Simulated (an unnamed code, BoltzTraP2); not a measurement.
The system is KLiCl2 (invented, CuAu-ordered zincblende type), space group P-4m2.

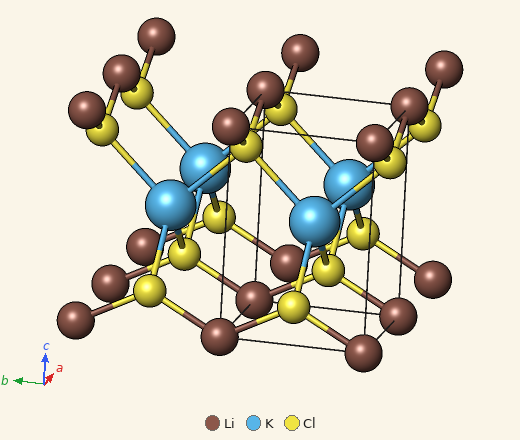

The structure (lithium brown, potassium blue, chlorine yellow). 2×2×1 cells are drawn. Some periodic images of atoms are drawn too.

```yaml
crystal:
  lattice:
    - [4.29590, 0.00000, 0.00000]
    - [0.00000, 4.29590, 0.00000]
    - [0.00000, 0.00000, 6.33147]
  atoms:
    - { symbol: Li, position: [0.00000, 0.00000, 0.00000] }
    - { symbol: K, position: [0.50000, 0.50000, 0.50000] }
    - { symbol: Cl, position: [0.00000, 0.50000, 0.17998] }
    - { symbol: Cl, position: [0.50000, 0.00000, 0.82002] }
```

Level of theory: DFT PBEsol, scalar-relativistic, plane waves, PAW, in the unnamed code. Run with cutoff 420 eV, 6×6×4 k-mesh, Gaussian occupations, smearing width 0.01 eV, band mesh 14×14×10. Semilocal functionals usually give gaps that are too small, and light masses that are too light along with them. The structure was built on a prototype and is not known to exist; its stability against other structures was not tested.

Question: Give the electronic bands at this level of theory.

The 26 valence electrons fill 13 bands exactly, which allows a gap. On this path the gap is indirect, 4.72 eV, with the valence top between M and Γ and the conduction bottom at Γ. The least direct gap is 4.80 eV.

Electronic bands along the path, in eV, zero at the Fermi level of the run; v1 is the highest filled band, c1 the lowest empty one:

```tsv
point	v4	v3	v2	v1	c1	c2	c3	c4
Γ	-3.20	-2.62	-2.44	-2.44	2.36	3.80	5.46	7.42
X	-3.02	-2.71	-2.67	-2.49	4.60	4.63	5.55	6.36
M	-3.13	-2.98	-2.98	-2.36	4.49	4.49	4.55	7.85
Γ	-3.20	-2.62	-2.44	-2.44	2.36	3.80	5.46	7.42
Z	-3.24	-2.98	-2.38	-2.38	3.35	4.20	5.18	6.45
R	-3.02	-2.68	-2.50	-2.43	4.36	5.25	6.00	6.12
A	-3.22	-2.97	-2.97	-2.66	4.71	4.73	4.73	7.78
Z	-3.24	-2.98	-2.38	-2.38	3.35	4.20	5.18	6.45
jump to X	-3.02	-2.71	-2.67	-2.49	4.60	4.63	5.55	6.36
R	-3.02	-2.68	-2.50	-2.43	4.36	5.25	6.00	6.12
jump to M	-3.13	-2.98	-2.98	-2.36	4.49	4.49	4.55	7.85
A	-3.22	-2.97	-2.97	-2.66	4.71	4.73	4.73	7.78
```

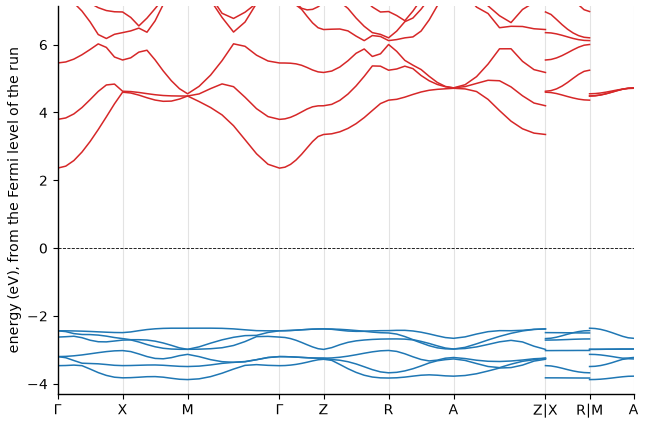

Electronic bands along the path; lines of filled and empty bands in two colours.

Wall times in the study that this comes from, which may hold more runs than are used here (KLiCl2, 4 atoms), all on 2 threads of Arm Neoverse V2, shared host:

| program | run | level | k-mesh | cutoff | dense mesh | runs | wall time |
| --- | --- | --- | --- | --- | --- | --- | --- |
| unnamed code | SCF | PBEsol | 4×4×4 | 420 eV | – | 2 | 1.4 to 2.7 s each |
| unnamed code | cell relaxation | PBEsol | 4×4×4 | 420 eV | – | 1 | 9.6 s |
| unnamed code | cell relaxation | PBEsol | 6×6×4 | 420 eV | – | 2 | 8.3 to 20 s each |
| unnamed code | SCF, dense-mesh levels and bands, from a saved state | PBEsol | 6×6×4 | 420 eV | 14×14×10 | 1 | 22 s |
| unnamed code | SCF and states at listed k-points, from a saved state | PBEsol | 6×6×4 | 420 eV | – | 3 | 4.2 to 15 s each |
| BoltzTraP2 | BoltzTraP2 interpolation and integration | PBEsol | – | – | 14×14×10 | 1 | 4.1 s |
| unnamed code | relaxation of atoms and states at listed k-points | PBEsol | 4×4×4 | 420 eV | – | 6 | 3.6 to 9.2 s each |
| unnamed code | SCF | PBEsol, spin-orbit | 4×4×4 | 420 eV | – | 1 | 8.5 s |
| unnamed code | DFPT phonons | PBEsol | 6×6×4 | 420 eV | – | 1 | 68 s |

[Launcher and loader lines and one remark on files are left out of these logs.]

[Logs are printed without paths, hosts, clocks, repeated set-up lines and the standing remarks that a program may print on its own settings, such as how far it seeks lower states.]

[Hosts, paths, dates, database ids (printed as entryN), source tags and the programs' standing remarks are cut or masked in the printed files.]
